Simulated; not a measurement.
```xyz
8
charge 1, multiplicity 1
C    -0.9182    0.9727   -0.9390
N    -0.4469    0.2971    0.0279
Al    0.6715   -1.4811   -0.2434
H    -1.5002    1.8809   -0.7907
H    -0.7422    0.6445   -1.9636
H    -0.6613    0.6786    0.9493
H     0.8411   -1.0288    2.6784
H     1.3539   -0.5131    2.4947
```

Describe the molecule in this file.

The species is CH5AlN(+). Judged by distances it falls into 2 fragments: CH3AlN, H2. Coordination: 1 C trigonal planar; 1 N trigonal planar.

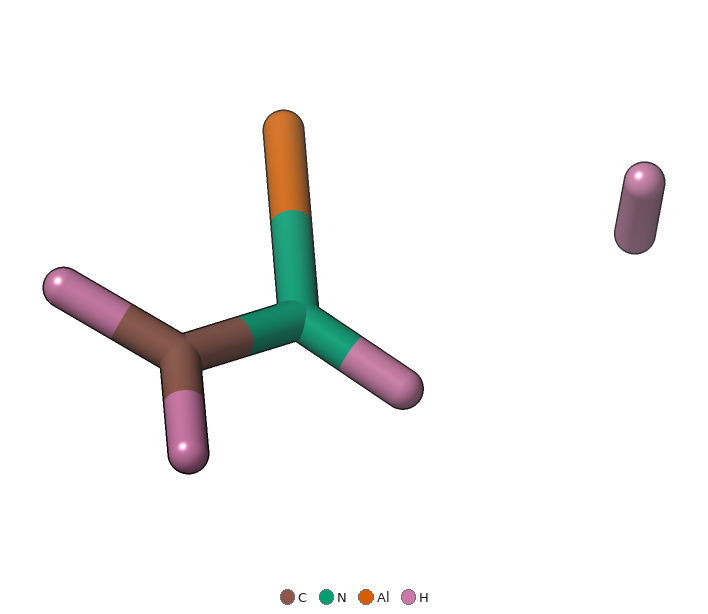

Figure made from data computed with an electronic-structure code.

The PBE-D4/def2-TZVPP run behind this (8 atoms in its input) took 1.6 s (wall time) on 2 threads of Arm Neoverse V1. The host was shared with other jobs. The program was a development build.
